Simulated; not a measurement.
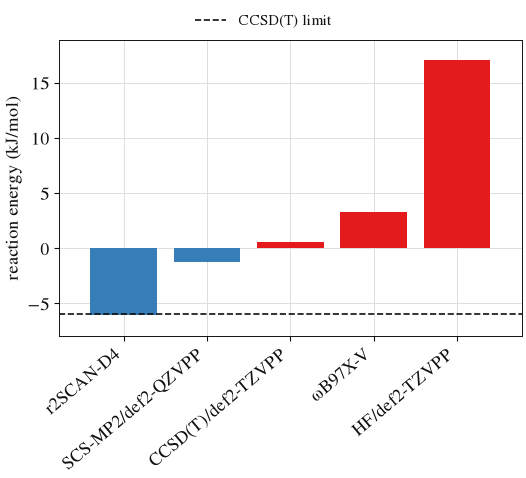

Electronic reaction energy of SiPNH₆O (OPN[SiH3]) + H₂S (S) → SiPNH₆S ([SiH3]NPS) + H₂O (O) (SMILES in brackets) at several levels (functionals in def2-TZVPP unless a basis is named), isolated molecules at PBE0-D4 triple-zeta geometries, minima by their frequencies, no zero-point or thermal terms. The line is frozen-core CCSD(T) at the basis limit (MP2 extrapolated from triple and quadruple zeta, plus CCSD(T) less MP2 in a smaller set). The distance of SCS-MP2/def2-QZVPP and CCSD(T)/def2-TZVPP to the limit includes basis error. The limit lies 6.4 kJ/mol from CCSD(T)/def2-TZVPP, so the line itself is uncertain by a part of that.

What range do the values span, the line included?

Answer. From −6.1 kJ/mol (r2SCAN-D4) to 17.0 kJ/mol (HF/def2-TZVPP).

Which level comes closest to the line (CCSD(T) limit), and which misses most?

Answer. Closest r2SCAN-D4 (−6.1 kJ/mol), against −5.9 kJ/mol; farthest HF/def2-TZVPP (17.0 kJ/mol).

Known limits of this run: one conformer of each flexible molecule.
